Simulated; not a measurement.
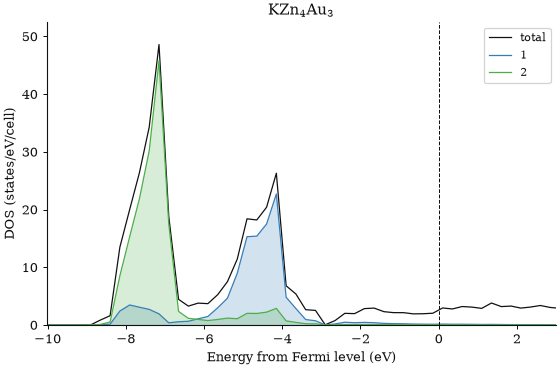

Density of states. Energies are counted from the Fermi level. The partial curves are projected on Löwdin-orthogonalised atomic shells; they sum to less than the total at higher energies, where shells without a projector contribute.

System: KZn₄Au₃, space group P1, 8 atoms in the cell.

Level of theory: DFT with PBE, PAW plane waves, no spin polarisation, 5×5×2 k mesh, 420 eV cutoff, Fermi-Dirac smearing of 0.1 eV.

### The numbered curves are projections. Which is which? The candidates: Au 5d, Zn 3d.

1 is Au 5d; 2 is Zn 3d.

### What is the density of states at the Fermi level?

It is a metal. The density of states at the Fermi level is about 2.5 per eV and cell (mean within 0.25 eV), or 0.31 per atom.

The structure was built from a prototype or by substitution, so it need not be a known phase. The atoms aren't at rest in this cell (largest force 5.0 eV/Å), so the relaxed material can differ. The cell is at 13 GPa in this functional. Spin-orbit coupling is left out, which matters for Au.

Time and hardware: the run behind this (8 atoms in its input) took 2.2 min of wall time on 2 threads (processor not recorded). The program was a development build.
